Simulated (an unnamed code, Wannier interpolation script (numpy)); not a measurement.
**honeycomb InBi sheet capped with H on both sides: topological class of the filled bands**

Do the filled bands of honeycomb InBi sheet capped with H on both sides carry a topological index?

Calculated with the unnamed code; PBE, plane waves, spinors with spin–orbit coupling.

## (1) Set-up

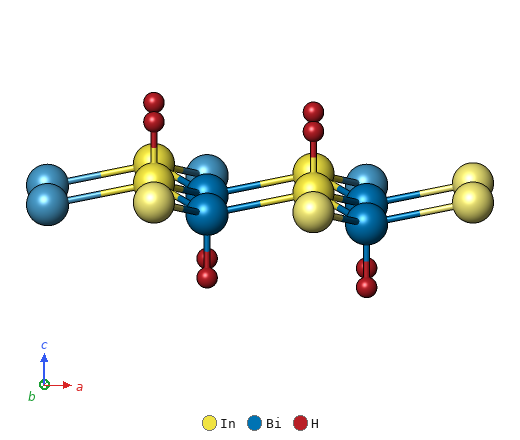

The cell as given, nearly edge on (indium yellow, bismuth blue, hydrogen red). 2×2×1 cells are drawn. Some periodic images of atoms are drawn too.

The cell holds 4 atoms: 1 In, 1 Bi and 2 H. Cell: a = 5.160 Å, b = 5.160 Å, c = 17.120 Å, α = 90.0°, β = 90.0°, γ = 120.0°. own sheet built from covalent radii, 13 A of vacuum; start for a relaxation. Vacuum lies along c.

 

## (2) Coarse relaxation

The built sheet is only a guess, so atoms and in-plane cell are relaxed first, cheaply: no spin–orbit coupling and a coarse mesh. The height of the cell is held.

input.yaml

```yaml
crystal:
  lattice:
    - [5.159978, 0.0, 0.0]
    - [-2.579989, 4.468672, 0.0]
    - [0.0, 0.0, 17.12]
  atoms:
    - { symbol: In, position: [0.33333333, 0.66666667, 0.51839953] }
    - { symbol: Bi, position: [0.66666667, 0.33333333, 0.4833528] }
    - { symbol: H, position: [0.33333333, 0.66666667, 0.61945093] }
    - { symbol: H, position: [0.66666667, 0.33333333, 0.37879673] }
kpoints:
  mp_grid: { grid: [4, 4, 1] }
scf:
  occupations: { method: fermi_dirac, width: 0.05 }
  max_iter: 100
  lower_state_search: "off"
hamiltonian:
  xc: pbe
  pseudopotentials: { kind: paw, paw: { folder: soft_1 } }
relax:
  adjacent_minimum: "off"
  f_tol: 0.05
  max_steps: 40
  cell: { fix: [c, alpha, beta] }
```

The run is started by

```bash
> dft run input.yaml --threads 4 --pin off --max-ram 10240MiB --backend cpu --events-out ev --progress --plain --runs-dir out
```

Numbers of over 12 decimals in the logs are rounded to 6 here.

The log of the run:

```text
Engine: dft, aarch64-unknown-linux-gnu
Pseudopotentials: kind: paw
Pseudopotential: In, paw, valence charge 13, recommended cutoff 420 eV (normal), soft_1/In.paw
Pseudopotential: Bi, paw, valence charge 15, recommended cutoff 420 eV (normal), soft_1/Bi.paw
Pseudopotential: H, paw, valence charge 1, recommended cutoff 420 eV (normal), soft_1/H.paw
Functional definition: PBE
[...]
cell:  # Å, volume = 358.0886 Å³
    - [4.914485, -1.81701144824013e-17, 0]
    - [-2.457243, 4.256069, 0]
    - [0, 0, 17.12]
  atoms:
    - { symbol: In, position: [0.333333, 0.666667, 0.525026] }
    - { symbol: Bi, position: [0.666667, 0.333333, 0.476220] }
    - { symbol: H, position: [0.333333, 0.666667, 0.627299] }
    - { symbol: H, position: [0.666667, 0.333333, 0.371456] }
[key lines of the parts left out:]
SCF converged after 6 iterations
Free energy (F): -18027.616050 eV
Fermi energy:    -2.431254 eV
P = ⅓ Tr σ = -0.0039 GPa (-0.039 kbar)
```

Run time: 5.3 s. Hardware: 4 threads of Arm Neoverse V2, shared host; peak memory 0.55 GiB.

Relaxation path:

| step | energy less that of the first step (eV) | largest force component (eV/Å) | pressure (GPa) | volume (Å³) |
| --- | --- | --- | --- | --- |
| 1 | 0.0000 | 0.3823 | -0.20 | 394.76 |
| 2 | -0.0211 | 0.5256 | -0.49 | 382.98 |
| 3 | -0.0755 | 0.0615 | -0.30 | 379.09 |
| 4 | -0.0973 | 0.0816 | -0.12 | 368.13 |
| 5 | -0.1048 | 0.0726 | 0.01 | 358.62 |
| 6 | -0.1052 | 0.0037 | 0.00 | 358.09 |
| 7* | -0.1034 | 0.0040 | 0.00 | 358.09 |

Relaxation steps marked * repeat the geometry before them on a plane-wave basis chosen anew for their cell, so energy and pressure can jump there.

The run keeps the 6 symmetry operations that it works with, so distortions that break them were not tested.

| cell as run | before | after | change |
| --- | --- | --- | --- |
| a (Å) | 5.160 | 4.914 | -4.8 % |
| b (Å) | 5.160 | 4.914 | -4.8 % |

The atoms that moved most (Å, along periodic axes as changes of fractional coordinates times the final cell, across vacuum about the mean position):

| atom | dx | dy | dz | length |
| --- | --- | --- | --- | --- |
| H3 | 0.000 | 0.000 | 0.134 | 0.134 |
| H4 | 0.000 | 0.000 | -0.126 | 0.126 |
| Bi2 | 0.000 | 0.000 | -0.122 | 0.122 |
| In1 | 0.000 | 0.000 | 0.113 | 0.113 |

Final coordinates:

```cif
data_structure
_symmetry_space_group_name_H-M 'P 1'
_symmetry_Int_Tables_number 1
_cell_length_a 4.9145
_cell_length_b 4.9145
_cell_length_c 17.1200
_cell_angle_alpha 90.000
_cell_angle_beta 90.000
_cell_angle_gamma 120.000
_cell_volume 358.09
loop_
_atom_site_label
_atom_site_type_symbol
_atom_site_fract_x
_atom_site_fract_y
_atom_site_fract_z
_atom_site_occupancy
In1 In 0.33333 0.66667 0.52503 1
Bi2 Bi 0.66667 0.33333 0.47622 1
H3 H 0.33333 0.66667 0.62730 1
H4 H 0.66667 0.33333 0.37146 1
```

## (3) Relaxation

A finer mesh and a tighter force limit carry the relaxation on; a new start also renews the basis for the changed cell.

input.yaml, the sections that differ from step 2:

```yaml
crystal:
  lattice:
    - [4.9144852197, 0.0, 0.0]
    - [-2.4572426098, 4.2560690468, 0.0]
    - [0.0, 0.0, 17.12]
  atoms:
    - { symbol: In, position: [0.3333333333, 0.6666666667, 0.5250258759] }
    - { symbol: Bi, position: [0.6666666667, 0.3333333333, 0.4762196392] }
    - { symbol: H, position: [0.3333333333, 0.6666666667, 0.6272986596] }
    - { symbol: H, position: [0.6666666667, 0.3333333333, 0.3714558153] }
kpoints:
  mp_grid: { grid: [6, 6, 1] }
relax:
  adjacent_minimum: "off"
  f_tol: 0.01
  max_steps: 60
  cell: { fix: [c, alpha, beta] }
# scf, hamiltonian: as in step 2
```

The log of the run:

```text
[...]
Crystal: 4 atoms, lattice volume = 358.089 Å³
Basis set: ecut = 420 eV, 6999 PW (Γ), exchange–correlation on 72×72×240 points (8 copies of the dense FFT grid, shifted against one another)
Bands: 19, of which v1, the nominal top of the filled ones, is band 15 counted from 1 (14 counted from 0)
Symmetry: 6 space group operations
[...]
k-points: 7 of 36 (time reversal used)
[...]
--- Relaxed structure (3 steps of the walk, 2 accepted, 1 SCFs on fresh bases) ---
[...]
cell:  # Å, volume = 356.3057 Å³
    - [4.902236, -2.8795465431246353e-11, 0]
    - [-2.451118, 4.245461, 0]
    - [0, 0, 17.12]
  atoms:
    - { symbol: In, position: [0.333333, 0.666667, 0.525479] }
    - { symbol: Bi, position: [0.666667, 0.333333, 0.475738] }
    - { symbol: H, position: [0.333333, 0.666667, 0.627792] }
    - { symbol: H, position: [0.666667, 0.333333, 0.370991] }
[key lines of the parts left out:]
SCF converged after 5 iterations
Free energy (F): -18027.683743 eV
Fermi energy:    -2.409295 eV
P = ⅓ Tr σ = -0.0310 GPa (-0.310 kbar)
```

It took 4.8 s on 4 threads; peak memory 0.56 GiB.

Step by step:

| step | energy less that of the first step (eV) | largest force component (eV/Å) | pressure (GPa) | volume (Å³) |
| --- | --- | --- | --- | --- |
| 1 | 0.0000 | 0.0171 | -0.04 | 358.09 |
| 2 | 0.0021 | 0.1225 | -0.09 | 355.79 |
| 3 | -0.0008 | 0.0083 | -0.03 | 356.31 |
| 4* | -0.0007 | 0.0083 | -0.03 | 356.31 |

Relaxation steps marked * repeat the geometry before them on a plane-wave basis chosen anew for their cell, so energy and pressure can jump there. Relaxation step 2 was tried and not accepted.

Forces are held to the 6 operations that the run works with; a distortion that breaks them can't arise in this run.

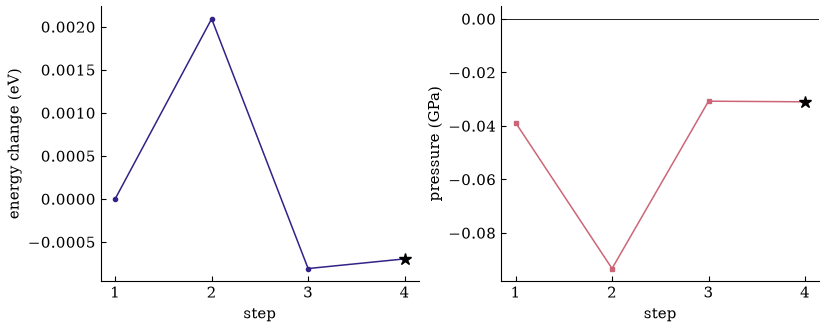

Energy and pressure along the relaxation. Stars mark steps on a basis chosen anew.

| cell as run | before | after | change |
| --- | --- | --- | --- |
| a (Å) | 4.914 | 4.902 | -0.2 % |
| b (Å) | 4.914 | 4.902 | -0.2 % |

The relaxations use PAW potentials, the runs below norm-conserving ones.

## (4) SCF on spinors, the unnamed code

Spin–orbit coupling can change the order of the bands, so the run uses two-component states.

input.yaml

```yaml
crystal:
  lattice:
    - [4.9022358092, 0.0, 0.0]
    - [-2.4511179046, 4.2454607461, 0.0]
    - [0.0, 0.0, 17.12]
  atoms:
    - { symbol: In, position: [0.3333333333, 0.6666666667, 0.5254794353] }
    - { symbol: Bi, position: [0.6666666667, 0.3333333333, 0.4757383111] }
    - { symbol: H, position: [0.3333333333, 0.6666666667, 0.6277916639] }
    - { symbol: H, position: [0.6666666667, 0.3333333333, 0.3709905797] }
kpoints:
  mp_grid: { grid: [5, 5, 1] }
  band_path:
    path:
      - [0.0, 0.0, 0.0]
      - [0.5, 0.0, 0.0]
      - [0.3333333333, 0.3333333333, 0.0]
      - [0.0, 0.0, 0.0]
    npoints: 15
scf:
  occupations: { method: fermi_dirac, width: 0.05 }
  n_extra_bands: 12
  max_iter: 120
  lower_state_search: "off"
hamiltonian:
  xc: pbe
  pseudopotentials: { kind: nc_fr }
magnetization:
  noncollinear: true
  spin_orbit: true
basis:
  ecutwfc: 780.0
output:
  write_bands: true
  eigenvalues: true
checkpoint:
  write: ck
```

The log of the run:

```text
Warning: basis.ecutwfc = 780 eV is below the records' recommended 979.609905 eV, and the density's cutoff is lower with it unless basis.ecutrho_ratio is high enough to keep the records' density cutoff: compare with a run at a higher cutoff
[...]
k-point 0: bands = [... 26 lower, -3.1479, -3.1479, -2.2504, -2.2504, -1.9666, -1.9666, 0.9029, 0.9029, ... 8 higher]
  k-point 1: bands = [... 26 lower, -4.0274, -3.8436, -2.9309, -2.8960, -0.8357, -0.7686, 0.7854, 0.8739, ... 8 higher]
  k-point 2: bands = [... 26 lower, -4.3675, -4.2253, -3.3974, -3.3921, -0.8097, -0.7876, 0.9404, 0.9836, ... 8 higher]
  k-point 4: bands = [... 26 lower, -4.5499, -4.2884, -4.0369, -3.8917, 0.1518, 0.4604, 0.9279, 1.4015, ... 8 higher]
[key lines of the parts left out:]
SCF converged after 9 iterations
Magnetization: |M| = 0.0000 μB,  M = (+0.0000, +0.0000, +0.0000) μB
Free energy (F): -4059.572354 eV
Fermi energy:    -2.108453 eV
```

Wall time 55 s (4 threads); peak memory 2.8 GiB.

Numbers from this step:

```yaml
fermi_energy: -2.108 eV
gap_the_smaller_of_mesh_and_path: 0.284 eV
```

The run, held to time reversal, converged; its Fermi energy lies at -2.11 eV on this program's zero.

The cutoff lies under the one recommended for these potentials, to save time; total energies need not be converged at it.

## (5) Topological invariants

The run restarts from the converged density, follows the filled states over planes of the zone, and reads parities where the symmetry of the state allows it.

Changes to input.yaml since step 4:

```diff
@@ -12,9 +12,2 @@
   mp_grid: { grid: [5, 5, 1] }
-  band_path:
-    path:
-      - [0.0, 0.0, 0.0]
-      - [0.5, 0.0, 0.0]
-      - [0.3333333333, 0.3333333333, 0.0]
-      - [0.0, 0.0, 0.0]
-    npoints: 15
 scf:
@@ -32,6 +25,5 @@
   ecutwfc: 780.0
+checkpoint:
+  read: ck
 output:
-  write_bands: true
-  eigenvalues: true
-checkpoint:
-  write: ck
+  topological_invariants: true
```

The log of the run:

```text
[...]
Crystal: 4 atoms, lattice volume = 356.306 Å³
Basis set: ecut = 780 eV, 17609 PW (Γ)
Bands: 42, of which v1, the nominal top of the filled ones, is band 30 counted from 1 (29 counted from 0)
Symmetry: 6 space group operations + 6 with time reversal
[...]
k-points: 5 of 25 (time reversal used)
[...]
--- Topological invariants of the lowest 30 bands, as many as the electrons (of this functional, at the state reached) ---
  two sampled axes: the sheet's index is ν = 1
  bands 30 and 31 are separated throughout the plane, as estimated from the states at the SCF's k-points
  smallest direct gap kept (no minimum is searched for): 0.2838 eV, known to 2.2e-4 eV, at k = (0.0000, 0.0000, 0.0000) in reciprocal vectors
  plane       ν
  k3 = 0      1
[key lines of the parts left out:]
Converged-ψ floor refinement (derivative, response, wavefunction or occupation consumer): ⟨swp⟩=7.6  Hψ=1761  notcnv=0
SCF converged after 3 iterations
Magnetization: |M| = 0.0000 μB,  M = (+0.0000, +0.0000, +0.0000) μB
Free energy (F): -4059.572354 eV
Fermi energy:    -2.108468 eV
```

Wall time 32 s (4 threads); peak memory 2.4 GiB.

Planes of the zone:

| normal | place | result |
| --- | --- | --- |
| b3 | centre | ν = 1 |

The Z₂ index is 1: the filled bands are those of a quantum spin Hall system, with protected edge states across the direct gap.

## (6) Outcome

```json
{
  "direct gap between filled and empty bands": "open",
  "Z₂ index of the sheet": "1"
}
```

In words: The Z₂ index is 1: the filled bands are those of a quantum spin Hall system, with protected edge states across the direct gap. Semilocal functionals can invert narrow gaps falsely.

[Logs and program files are shortened in this print: banners, set-up blocks, solver, clock and traceback lines can be left out without a mark of their own.]

[Logs are printed without paths, hosts, clocks, repeated set-up lines and the standing remarks that a program may print on its own settings, such as how far it seeks lower states.]

[Hosts, paths, dates, database ids (printed as entryN), source tags and the programs' standing remarks are cut or masked in the printed files.]

[Where a cell is said to come from a database of computed structures, the database is the Materials Project.]

[Lattice constants of own cells that a recipe calls measured were typed without a cited source.]
